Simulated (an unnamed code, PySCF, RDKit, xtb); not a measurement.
# C2H2BO−: from the formula to a structure, part 2 of 2

Only the formula C2H2BO− is given (charge -1). Aim: find the structure of lowest free energy at 298.15 K, then its properties.

xtb, the unnamed code and PySCF; isolated molecules. The steps go on from the part before.

## Step 10: c021a at MP2/def2-TZVPPD

Contents of input.yaml:

```yaml
crystal:
  periodic: [false, false, false]
  atoms:
    - {symbol: C, position_ang: [-1.050685, 0.121560, -1.535381]}
    - {symbol: C, position_ang: [-1.019129, 1.030437, -0.549626]}
    - {symbol: B, position_ang: [-1.848933, -1.084426, -1.772664]}
    - {symbol: O, position_ang: [-2.432500, -2.124270, -2.125501]}
    - {symbol: H, position_ang: [-0.323239, 1.893121, -0.555824]}
    - {symbol: H, position_ang: [-1.664775, 1.024517, 0.356607]}
basis:
  gaussian:
    orbitals: def2-TZVPPD.json
total_charge: -1
correlation:
  method: mp2
  frozen_orbitals: {O: 1, B: 1, C: 1, H: 0}
```

The basis set def2-TZVPPD is read from a file made from the Basis Set Exchange's data (not shown).

Started as:

```
dft run input.yaml --threads 1 --pin off --max-ram 2610MiB --events-out events.jsonl --progress --plain --runs-dir runs
```

Standard output:

```text
Warning: RAYON_NUM_THREADS=1 ignored (pool sized by the plan → 1); use --threads N
Functional definition: HF
  name "HF"
  exchange = exact_x
  correlation = 0
1110 factors; integrals over basis functions are off by at most 8.5e-4 eV
mean field evaluation 1: about -4800.9410 eV, gradient 2.7e1 eV
mean field evaluation 2: about -4800.9425 eV, gradient 2.7e1 eV
mean field evaluation 4: about -4803.0244 eV, gradient 4.4e0 eV
mean field evaluation 8: about -4803.0904 eV, gradient 1.4e-1 eV
mean field -4803.09063322 eV, -176.5103251189 hartree, gradient 2.1e-6 eV, S^2 0.000000; 0 other end points of the search recorded, 0 dependent functions left out; unrestricted orbitals would lower it
mean field evaluation 16: about -4803.0746 eV, gradient 2.7e-1 eV
4 core orbitals not correlated: weight in the atoms' cores, before any rotation towards them, 1.000 or more for the frozen orbitals, at most 0.000 for the correlated occupied ones
reference -4803.09063322 eV, -176.5103251189 hartree; 10, 10 occupied and 171, 171 virtual orbitals, 1110 factors
second order -17.77824360 eV of doubles, -0.00000000 eV of singles
Total energy: -4820.86887682 eV, -177.1636635207 hartree
```

It took 3.6 s on 1 thread of Arm Neoverse V2, shared host.

## Step 11: c393a at CCSD(T)/def2-SVPD

Contents of input.yaml:

```yaml
crystal:
  periodic: [false, false, false]
  atoms:
    - {symbol: C, position_ang: [-1.397185, -0.231317, -0.826224]}
    - {symbol: C, position_ang: [-1.494073, -1.248292, -0.149064]}
    - {symbol: B, position_ang: [-1.317832, 1.116771, -1.697007]}
    - {symbol: O, position_ang: [-0.314323, 1.428491, -2.437896]}
    - {symbol: H, position_ang: [-2.355453, 1.809134, -1.553648]}
    - {symbol: H, position_ang: [-1.553279, -2.145723, 0.434089]}
basis:
  gaussian: {orbitals: def2-SVPD}
total_charge: -1
correlation: {method: ccsd_t, frozen_orbitals: {O: 1, B: 1, C: 1, H: 0}}
```

Started as:

```
dft run input.yaml --threads 1 --pin off --max-ram 2610MiB --events-out events.jsonl --progress --plain --runs-dir runs
```

Standard output, cut to the lines that bear on the results:

```text
Warning: RAYON_NUM_THREADS=1 ignored (pool sized by the plan → 1); use --threads N
[... 2 set-up lines as earlier in the session ...]
[...]
986 factors; integrals over basis functions are off by at most 9.0e-4 eV
[...]
mean field -4797.68001980 eV, -176.3114887434 hartree, gradient 3.0e-6 eV, S^2 0.000000; 0 other end points of the search recorded, 0 dependent functions left out
4 core orbitals not correlated: weight in the atoms' cores, before any rotation towards them, 1.000 or more for the frozen orbitals, at most 0.000 for the correlated occupied ones
reference -4797.68001980 eV, -176.3114887434 hartree; 10, 10 occupied and 85, 85 virtual orbitals, 986 factors
second order -15.14500960 eV of doubles, -0.00000000 eV of singles
cycle   1  -14.95622194 eV  change    1.9e-1 eV  update   1.2e-1
[...]
cycle  12  -15.59503686 eV  change    8.0e-6 eV  update   6.1e-6
perturbative correction -0.69275733 eV, -0.0254583622 hartree
Total energy: -4813.96781399 eV, -176.9100541395 hartree
```

Wall time 6.9 s (1 thread of Arm Neoverse V2, shared host).

For c021a the log finds that unrestricted Hartree-Fock orbitals lie lower, a sign to watch the closed-shell reference there.

## Step 12: The ranking

Energies in kcal/mol from c393a; G adds the thermal terms to the CCSD(T)/def2-SVPD + MP2/def2-TZVPPD - MP2/def2-SVPD energy. The columns left of the relaxed level are at the tight-binding geometries.

| label | SMILES | spin | GFN2-xTB | HF/STO-3G | r2SCAN-D4/def2-SVPD | B3LYP-D3(BJ)/def2-SVPD | HF/def2-SVPD | MP2/def2-SVPD | CCSD(T)/def2-SVPD + MP2/def2-TZVPPD - MP2/def2-SVPD | G | share at equilibrium | T1 |
| --- | --- | --- | --- | --- | --- | --- | --- | --- | --- | --- | --- | --- |
| c393a | C#CB[O-] | singlet | 0.0 | 0.0 | 0.0 | 0.0 | 0.0 | 0.0 | 0.0 | 0.0 | 92.0 % | 0.019 |
| c021a | C=C=B[O-] | singlet | 6.5 | 13.5 | -5.1 | -4.1 | -1.2 | 1.1 | -0.3 | 1.4 | 8.0 % | 0.019 |
| c205a | [O-]B1C=C1 | singlet | 17.2 | 19.0 | 1.5 | 6.2 | 8.3 | 8.6 | 9.4 | 11.3 | < 0.1 % | 0.018 |

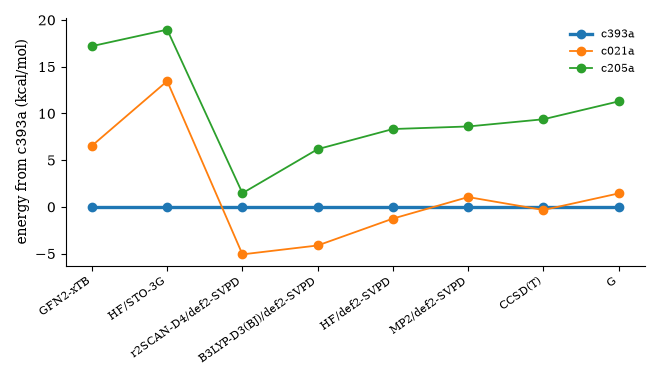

The finalists at each level, measured from c393a.

Lowest found: c393a, `C#CB[O-]`, a singlet of point group Cs. Bond lengths: C1–C2 1.226 Å, C1–B3 1.607 Å, B3–O4 1.286 Å, B3–H5 1.256 Å, C2–H6 1.072 Å. Angles: C2–C1–B3 178.1°, C1–B3–O4 123.7°, C1–C2–H6 178.5°, C1–B3–H5 111.1°, O4–B3–H5 125.2°.

```xyz
6

C    -1.3972   -0.2313   -0.8262
C    -1.4941   -1.2483   -0.1491
B    -1.3178    1.1168   -1.6970
O    -0.3143    1.4285   -2.4379
H    -2.3555    1.8091   -1.5536
H    -1.5533   -2.1457    0.4341
```

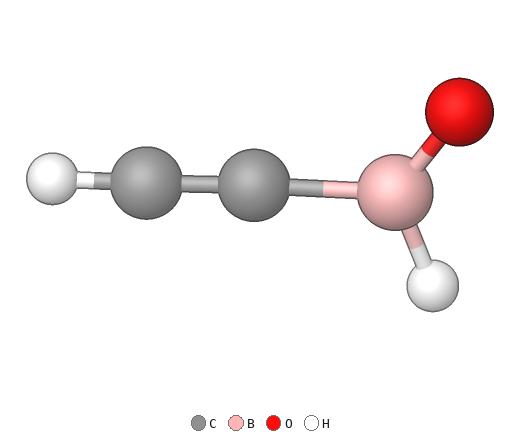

The lowest structure found, seen from a chosen angle (carbon grey, boron pink, oxygen red, hydrogen white).

## Step 13: Density, orbitals and dipole (PBE0/def2-TZVPD)

Changes to input.yaml since step 11:

```diff
@@ -10,4 +10,9 @@
 basis:
-  gaussian: {orbitals: def2-SVPD}
+  gaussian:
+    orbitals: def2-TZVPD
 total_charge: -1
-correlation: {method: ccsd_t, frozen_orbitals: {O: 1, B: 1, C: 1, H: 0}}
+hamiltonian:
+  xc: {name: PBE0}
+output:
+  forces: true
+  orbitals: {seedname: orbitals}
```

Started as:

```
dft run input.yaml --threads 1 --pin off --max-ram 2610MiB --events-out events.jsonl --progress --plain --runs-dir runs
```

Standard output, cut to the lines that bear on the results:

```text
Warning: RAYON_NUM_THREADS=1 ignored (pool sized by the plan → 1); use --threads N
Functional definition: PBE0
  name "PBE0"
[...]
799 factors; their error is unknown
[...]
mean field -4826.06355444 eV, -177.3545644024 hartree, gradient 3.2e-5 eV, S^2 0.000000; 0 other end points of the search recorded, 0 dependent functions left out
[...]
reference -4826.06358967 eV, -177.3545656971 hartree; 14, 14 occupied and 155, 155 virtual orbitals, 799 factors
Total energy: -4826.06358967 eV, -177.3545656971 hartree
Atom 0 at    -1.397185    -0.231317    -0.826224 Å, force    -0.076894    -0.756531     0.506354 eV/Å
Atom 1 at    -1.494073    -1.248292    -0.149064 Å, force     0.069677     0.605908    -0.410001 eV/Å
Atom 2 at    -1.317832     1.116771    -1.697007 Å, force     0.086600     0.102332    -0.110216 eV/Å
Atom 3 at    -0.314323     1.428491    -2.437896 Å, force    -0.197422    -0.082501     0.158754 eV/Å
Atom 4 at    -2.355453     1.809134    -1.553648 Å, force     0.107448    -0.096624     0.000454 eV/Å
Atom 5 at    -1.553279    -2.145723     0.434089 Å, force     0.010590     0.227416    -0.145345 eV/Å
Dipole moment:    -0.259531    -0.708974     0.577226 e Å
```

Run time: 3.9 s. Hardware: 1 thread of Arm Neoverse V2, shared host.

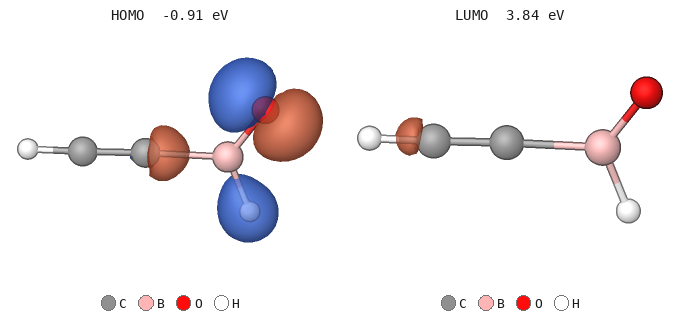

Frontier orbitals of this run, surfaces at ±0.2 Å^-3/2.

## Step 14: Frequencies after a tight-binding relaxation (GFN2-xTB)

Contents of start.xyz:

```xyz
6
c393a
C     -1.397185    -0.231317    -0.826224
C     -1.494073    -1.248292    -0.149064
B     -1.317832     1.116771    -1.697007
O     -0.314323     1.428491    -2.437896
H     -2.355453     1.809134    -1.553648
H     -1.553279    -2.145723     0.434089
```

Started as:

```
xtb start.xyz --gfn 2 --ohess tight --chrg -1
```

Standard output, cut to the lines that bear on the results:

```text
* xtb version 6.7.1
[...]
          :  # basis functions                  18          :
[...]
          :  # electrons                        20          :
[...]
          :  Hamiltonian                  GFN2-xTB          :
[...]
          :  net charge                         -1          :
          :  unpaired electrons                  0          :
[...]
   *** convergence criteria satisfied after 12 iterations ***
[...]
   *** GEOMETRY OPTIMIZATION CONVERGED AFTER 10 ITERATIONS ***
[...]
   *** convergence criteria satisfied after 3 iterations ***
[...]
         ::                     SUMMARY                     ::
         :::::::::::::::::::::::::::::::::::::::::::::::::::::
         :: total energy             -10.746307036873 Eh    ::
         :: gradient norm              0.000440503501 Eh/a0 ::
         :: HOMO-LUMO gap              3.983849030961 eV    ::
         ::.................................................::
         :: SCC energy               -10.919543982132 Eh    ::
         :: -> isotropic ES            0.201759870305 Eh    ::
         :: -> anisotropic ES          0.017240518222 Eh    ::
         :: -> anisotropic XC          0.007456502572 Eh    ::
         :: -> dispersion             -0.003245195947 Eh    ::
         :: repulsion energy           0.173236945259 Eh    ::
         :: add. restraining           0.000000000000 Eh    ::
         :: total charge              -1.000000000000 e     ::
         :::::::::::::::::::::::::::::::::::::::::::::::::::::
[...]
        10        2.0000           -0.1230624              -3.3487 (HOMO)
        11                          0.0233413               0.6351 (LUMO)
[...]
     #   Z          covCN         q      C6AA      α(0)
     1   6          1.877    -0.166    35.880     9.675
     2   6          1.908    -0.164    35.784     9.661
     3   5          2.560     0.347    17.233     7.110
     4   8          0.789    -0.681    28.249     7.124
     5   1          0.875    -0.299    22.458     7.420
     6   1          0.927    -0.038     3.799     3.048
[...]
          | TOTAL ENERGY              -10.746307036875 Eh   |
          | TOTAL ENTHALPY            -10.710380639713 Eh   |
          | TOTAL FREE ENERGY         -10.742942103494 Eh   |
          | GRADIENT NORM               0.000440459296 Eh/α |
[...]
```

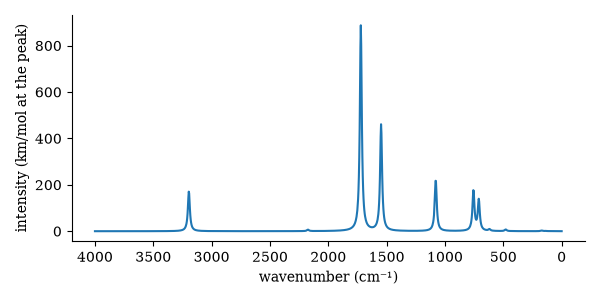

Harmonic infrared spectrum, unscaled, lines broadened by 10 cm⁻¹.

## Step 15: Electronic excitations (TD-CAM-B3LYP/def2-SVPD)

An in-house driver calls PySCF's response routines at TD-CAM-B3LYP/def2-SVPD; it has no typed input.

Standard output:

```text
coarse grid: 5584 points
cycle   1  E = -177.0399239022  dE =  3.234e-01  |g| = 9.458e-01  |ddm| = 6.153e+00
cycle   2  E = -174.4446319727  dE =  2.595e+00  |g| = 2.643e+00  |ddm| = 3.079e+02
cycle   3  E = -177.2100986918  dE = -2.765e+00  |g| = 3.590e-01  |ddm| = 3.078e+02
cycle   4  E = -177.2427262456  dE = -3.263e-02  |g| = 2.173e-01  |ddm| = 7.968e-01
cycle   5  E = -177.2525530346  dE = -9.827e-03  |g| = 7.908e-02  |ddm| = 3.094e-01
cycle   6  E = -177.2541570931  dE = -1.604e-03  |g| = 2.397e-02  |ddm| = 1.275e-01
cycle   7  E = -177.2543092156  dE = -1.521e-04  |g| = 3.093e-03  |ddm| = 5.339e-02
cycle   8  E = -177.2543119511  dE = -2.736e-06  |g| = 1.036e-03  |ddm| = 1.406e-02
final grid: 55576 points
cycle   9  E = -177.2967692398  dE = -1.939e-05  |g| = 2.487e-03  |ddm| = 5.050e-02
cycle  10  E = -177.2967679047  dE =  1.335e-06  |g| = 3.891e-03  |ddm| = 6.579e-03
cycle  11  E = -177.2967708267  dE = -2.922e-06  |g| = 2.908e-04  |ddm| = 3.333e-03
cycle  12  E = -177.2967708547  dE = -2.792e-08  |g| = 1.756e-04  |ddm| = 9.560e-04
cycle  13  E = -177.2967708626  dE = -7.914e-09  |g| = 6.725e-05  |ddm| = 3.569e-04
cycle  14  E = -177.2967708638  dE = -1.228e-09  |g| = 2.760e-05  |ddm| = 1.017e-04
cycle  15  E = -177.2967708641  dE = -3.055e-10  |g| = 6.503e-06  |ddm| = 4.621e-05
converged SCF energy = -177.2967708641

Static polarisability (au): isotropic 51.768, principal 37.467 48.243 69.592

Singlet excitations
state   eV       nm        f      main configurations
  1   4.1029    302.2   0.00111   H->L+2 0.94
  2   4.7163    262.9   0.00309   H->L 0.62, H->L+1 0.34
  3   5.6398    219.8   0.00250   H->L+1 0.47, H->L 0.34, H->L+3 0.16
  4   5.6546    219.3   0.00012   H-2->L+2 0.92
  5   6.0357    205.4   0.03495   H->L+3 0.33, H-1->L+2 0.28, H->L+4 0.14
  6   6.1412    201.9   0.01430   H->L+3 0.37, H-1->L+2 0.26, H-2->L+3 0.10
  7   6.1659    201.1   0.00014   H-1->L 0.73, H-1->L+1 0.10
  8   6.4127    193.3   0.02547   H-2->L 0.82

Triplet excitations (Tamm-Dancoff, eV): 3.7043 4.6025 4.6307
```

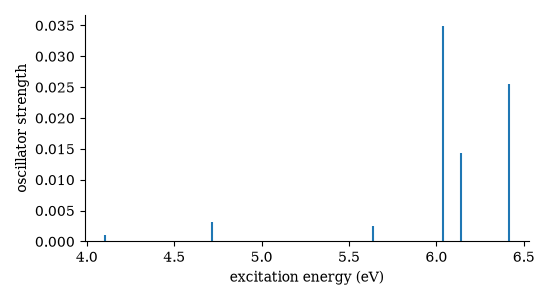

Vertical excitations as sticks.

The roots found:

| excited state | energy (eV) | strength |
| --- | --- | --- |
| 1 | 4.103 | 0.0011 |
| 2 | 4.716 | 0.0031 |
| 3 | 5.640 | 0.0025 |
| 4 | 5.655 | 0.0001 |
| 5 | 6.036 | 0.0350 |
| 6 | 6.141 | 0.0143 |
| 7 | 6.166 | 0.0001 |
| 8 | 6.413 | 0.0255 |

## Step 16: NMR shieldings (GIAO PBE0/pcSseg-1)

An in-house driver calls PySCF's response routines at GIAO PBE0/pcSseg-1; it has no typed input.

Standard output:

```text
coarse grid: 5584 points
cycle   1  E = -177.0231160243  dE =  3.465e-01  |g| = 9.563e-01  |ddm| = 2.267e+00
cycle   2  E = -173.6869798992  dE =  3.336e+00  |g| = 2.905e+00  |ddm| = 3.456e+01
cycle   3  E = -177.1606818568  dE = -3.474e+00  |g| = 4.502e-01  |ddm| = 3.458e+01
cycle   4  E = -177.2050819775  dE = -4.440e-02  |g| = 3.379e-01  |ddm| = 6.264e-01
cycle   5  E = -177.2259055490  dE = -2.082e-02  |g| = 1.545e-01  |ddm| = 3.267e-01
cycle   6  E = -177.2316470345  dE = -5.741e-03  |g| = 3.538e-02  |ddm| = 1.502e-01
cycle   7  E = -177.2319866519  dE = -3.396e-04  |g| = 2.949e-03  |ddm| = 3.421e-02
cycle   8  E = -177.2319886363  dE = -1.984e-06  |g| = 8.172e-04  |ddm| = 5.203e-03
final grid: 55576 points
cycle   9  E = -177.2677060261  dE = -4.320e-06  |g| = 1.075e-02  |ddm| = 1.956e-02
cycle  10  E = -177.2676269904  dE =  7.904e-05  |g| = 2.296e-02  |ddm| = 2.664e-02
cycle  11  E = -177.2677285792  dE = -1.016e-04  |g| = 8.271e-04  |ddm| = 1.976e-02
cycle  12  E = -177.2677287429  dE = -1.637e-07  |g| = 2.423e-04  |ddm| = 1.077e-03
cycle  13  E = -177.2677287488  dE = -5.832e-09  |g| = 1.981e-04  |ddm| = 3.379e-04
cycle  14  E = -177.2677287589  dE = -1.015e-08  |g| = 2.959e-05  |ddm| = 1.678e-04
cycle  15  E = -177.2677287591  dE = -1.977e-10  |g| = 8.903e-06  |ddm| = 3.953e-05
converged SCF energy = -177.2677287591

GIAO shielding tensors (ppm)
atom      isotropic    diamagn.    paramagn.     s11        s22        s33       span
  0 C       73.829     258.702    -184.873    -46.822    -20.986    289.296    336.118
  1 C      114.779     263.921    -149.142     47.619     55.422    241.296    193.676
  2 B       80.080     192.246    -112.167     23.553     94.093    122.593     99.039
  3 O     -157.231     400.162    -557.393   -467.260   -386.880    382.447    849.708
  4 H       25.739      27.479      -1.740     23.312     25.458     28.446      5.134
  5 H       30.424      34.300      -3.876     25.995     26.320     38.959     12.963
```

Isotropic shieldings, averaged over atoms that the bond graph makes equivalent (absolute, not shifts):

| atoms | shielding (ppm) |
| --- | --- |
| C1 | 73.8 |
| C2 | 114.8 |
| B3 | 80.1 |
| O4 | -157.2 |
| H5 | 25.74 |
| H6 | 30.42 |

## Step 17: One electron fewer at the same geometry (PBE0/def2-TZVPD)

Changes to input.yaml since step 13:

```diff
@@ -12,7 +12,6 @@
     orbitals: def2-TZVPD
-total_charge: -1
+magnetization:
+  spin_polarized: true
+  initial_magnetization: 1
 hamiltonian:
   xc: {name: PBE0}
-output:
-  forces: true
-  orbitals: {seedname: orbitals}
```

Started as:

```
dft run input.yaml --threads 1 --pin off --max-ram 2610MiB --events-out events.jsonl --progress --plain --runs-dir runs
```

Standard output:

```text
Warning: RAYON_NUM_THREADS=1 ignored (pool sized by the plan → 1); use --threads N
[... 2 set-up lines as earlier in the session ...]
  parameter a = 0.25
  parameter kappa = 0.804
  parameter beta = 0.06672455060314922
  exchange = (1 - a)*pbe_x(kappa = kappa, mu = beta*pi^2/3) + a*exact_x
  correlation = pbe_c(beta = beta)
799 factors; their error is unknown
mean field evaluation 1: about -4816.8347 eV, gradient 3.8e1 eV
mean field evaluation 2: about -4807.0406 eV, gradient 6.2e1 eV
mean field evaluation 4: about -4822.9167 eV, gradient 5.6e0 eV
mean field evaluation 8: about -4823.1010 eV, gradient 1.6e-1 eV
mean field evaluation 16: about -4823.1098 eV, gradient 4.4e-3 eV
mean field -4823.10983800 eV, -177.2460173252 hartree, gradient 3.9e-5 eV, S^2 0.759554; 2 other end points of the search recorded, 0 dependent functions left out
reference -4823.10987346 eV, -177.2460186285 hartree; 14, 13 occupied and 155, 156 virtual orbitals, 799 factors
Total energy: -4823.10987346 eV, -177.2460186285 hartree
```

Run time: 7.5 s. Hardware: 1 thread of Arm Neoverse V2, shared host.

Difference from the parent: 2.95 eV.

## Step 18: The triplet at the same geometry (PBE0/def2-TZVPD)

Changes to input.yaml since step 17:

```diff
@@ -1 +1,3 @@
+basis:
+  gaussian: {orbitals: def2-TZVPD}
 crystal:
@@ -9,9 +11,4 @@
     - {symbol: H, position_ang: [-1.553279, -2.145723, 0.434089]}
-basis:
-  gaussian:
-    orbitals: def2-TZVPD
-magnetization:
-  spin_polarized: true
-  initial_magnetization: 1
-hamiltonian:
-  xc: {name: PBE0}
+total_charge: -1
+magnetization: {spin_polarized: true, initial_magnetization: 2}
+hamiltonian: {xc: pbe0}
```

Started as:

```
dft run input.yaml --threads 1 --pin off --max-ram 2610MiB --events-out events.jsonl --progress --plain --runs-dir runs
```

Standard output, cut to the lines that bear on the results:

```text
Warning: RAYON_NUM_THREADS=1 ignored (pool sized by the plan → 1); use --threads N
[... 7 set-up lines as earlier in the session ...]
799 factors; their error is unknown
mean field evaluation 1: about -4818.9955 eV, gradient 2.6e1 eV
mean field evaluation 2: about -4796.4882 eV, gradient 5.9e1 eV
mean field evaluation 4: about -4822.3559 eV, gradient 6.1e0 eV
mean field evaluation 8: about -4822.6538 eV, gradient 2.7e-1 eV
mean field evaluation 16: about -4822.6665 eV, gradient 4.3e-3 eV
mean field evaluation 32: about -4822.6518 eV, gradient 1.1e0 eV
mean field -4822.66649902 eV, -177.2297249184 hartree, gradient 1.2e-5 eV, S^2 2.011874; 7 other end points of the search recorded, 0 dependent functions left out
reference -4822.66653450 eV, -177.2297262221 hartree; 15, 13 occupied and 154, 156 virtual orbitals, 799 factors
Total energy: -4822.66653450 eV, -177.2297262221 hartree
```

Run time: 22 s. Hardware: 1 thread of Arm Neoverse V2, shared host.

It lies 3.40 eV above the singlet.

## Step 19: Stability of the closed-shell solution (PBE0/def2-SVP)

Contents of input.py:

```python
from pyscf import gto, dft

molecule = gto.M(
    atom=[
    ('C', (-1.397185, -0.231317, -0.826224)),
    ('C', (-1.494073, -1.248292, -0.149064)),
    ('B', (-1.317832, 1.116771, -1.697007)),
    ('O', (-0.314323, 1.428491, -2.437896)),
    ('H', (-2.355453, 1.809134, -1.553648)),
    ('H', (-1.553279, -2.145723, 0.434089)),
],
    max_memory=1860,
    basis='def2-svp',
    verbose=3,
    charge=-1,
)

ks = dft.RKS(molecule, xc='pbe0')
ks = ks.density_fit(auxbasis='def2-universal-jkfit')
ks.grids.level = 3
ks.max_cycle = 100
ks.kernel()
if not ks.converged:
    ks = ks.newton().run(ks.mo_coeff, ks.mo_occ)

e_final = ks.e_tot
print(f'total energy: {e_final:.8f} hartree')
mo_i, mo_e, stable_i, stable_e = ks.stability(internal=True, external=True, return_status=True)
print('stable: internal', stable_i, 'external', stable_e)
```

Started as:

```
OMP_NUM_THREADS=1 python input.py
```

Standard output:

```text
converged SCF energy = -177.144625385116
total energy: -177.14462539 hartree
<class 'pyscf.df.df_jk.DFRKS'> wavefunction is stable in the internal stability analysis
<class 'pyscf.df.df_jk.DFRKS'> wavefunction is stable in the real -> complex stability analysis
<class 'pyscf.df.df_jk.DFRKS'> wavefunction is stable in the RHF/RKS -> UHF/UKS stability analysis
stable: internal True external True
```

## Step 20: What came out

What follows sums up all 2 parts.

| quantity | value |
| --- | --- |
| lowest structure found | C#CB[O-], singlet, Cs |
| next finalist | C=C=B[O-], singlet, 1.4 kcal/mol higher in G |
| share at equilibrium, among the finalists | 92.0 % |
| funnel | 84 starts, 56 minima at GFN2-xTB, 10 screening runs, 5 relaxed, 3 ranked |
| harmonic wavenumbers, lowest and highest (B3LYP-D3(BJ)/def2-SVPD) | 194 and 3443 cm⁻¹ |
| rotational constants, same geometry | 1.989, 0.1419, 0.1325 cm⁻¹ |
| HOMO energy (PBE0/def2-TZVPD) | -0.91 eV |
| LUMO energy (PBE0/def2-TZVPD) | 3.84 eV |
| HOMO–LUMO gap (to an unbound level, set by the basis) (PBE0/def2-TZVPD) | 4.75 eV |
| lowest excitation (TD-CAM-B3LYP/def2-SVPD) | 4.10 eV (f = 0.001) |
| strongest of the states computed, same level | 6.04 eV (f = 0.035) |
| lowest triplet excitation, same level, Tamm-Dancoff | 3.70 eV |
| vertical detachment energy | 2.95 eV |
| vertical triplet less singlet | +3.40 eV |

**Reading.** The search ends on `C#CB[O-]`. Its margin of 1.4 kcal/mol is inside the likely error of CCSD(T)/def2-SVPD + MP2/def2-TZVPPD - MP2/def2-SVPD with harmonic terms (about 1.5 kcal/mol), so the order of the first two is not settled. The thermal terms turn the order: in electronic energy alone `C=C=B[O-]` is lowest. HF/STO-3G and MP2/def2-SVPD already put its bonding pattern lowest among the structures in one piece; GFN2-xTB favours the singlet BC#C[O-] (c904a, not a finalist); r2SCAN-D4/def2-SVPD, B3LYP-D3(BJ)/def2-SVPD and HF/def2-SVPD favour the singlet C=C=B[O-]. In an anion, excitations above the detachment energy lie in the continuum and hang on the basis, so they needn't be bound states. Lowest found is not proven lowest: the search is finite, and each finalist counts with one conformer. Patterns outside the rules of the enumeration were met only by chance.
